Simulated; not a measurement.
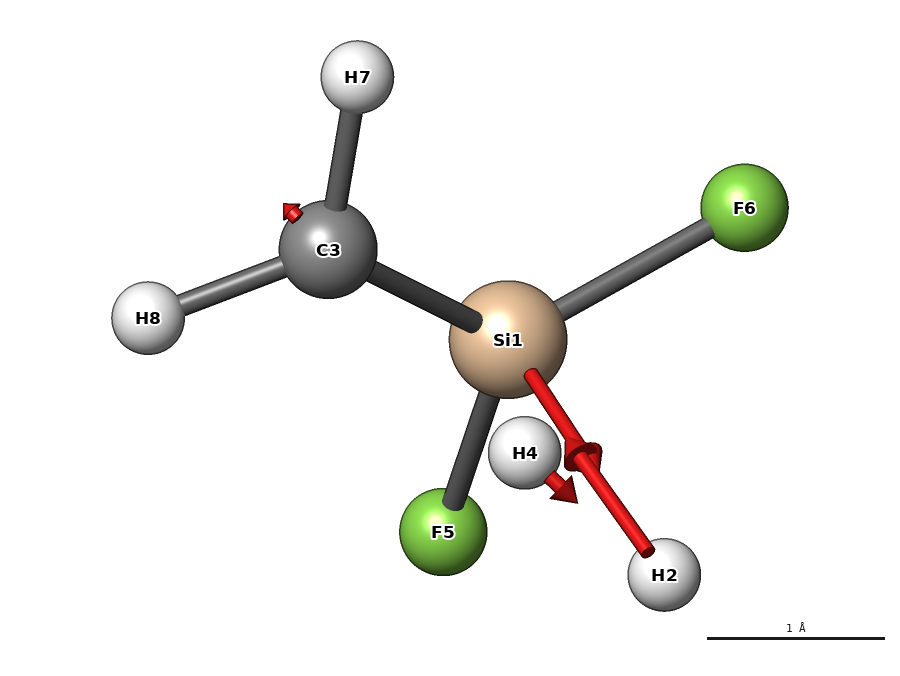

Arrows show the forces on the atoms, 0.7 Å of arrow for 1 eV/Å; forces under a tenth of the largest aren't drawn. Level of theory: PBE0-D4/def2-SVP.

List the force components in the frame of the picture (x right, y up, z towards the viewer), in eV/Å.

| atom | Fx | Fy | Fz |
| --- | --- | --- | --- |
| Si1 | 0.55 | −0.84 | 0.84 |
| H2 | −0.68 | 0.95 | −0.79 |
| C3 | −0.12 | 0.12 | −0.04 |
| H4 | 0.24 | −0.23 | 0.00 |
| F5 | 0.00 | 0.00 | 0.00 |
| F6 | 0.00 | 0.00 | 0.00 |
| H7 | 0.00 | −0.01 | 0.00 |
| H8 | 0.00 | 0.00 | 0.00 |

Time and hardware: the PBE0-D4/def2-SVP run behind this (8 atoms in its input) took 24 s (wall time) on 2 threads of AMD EPYC 9R45. The host was shared, so the time is rough. The program was a development build.
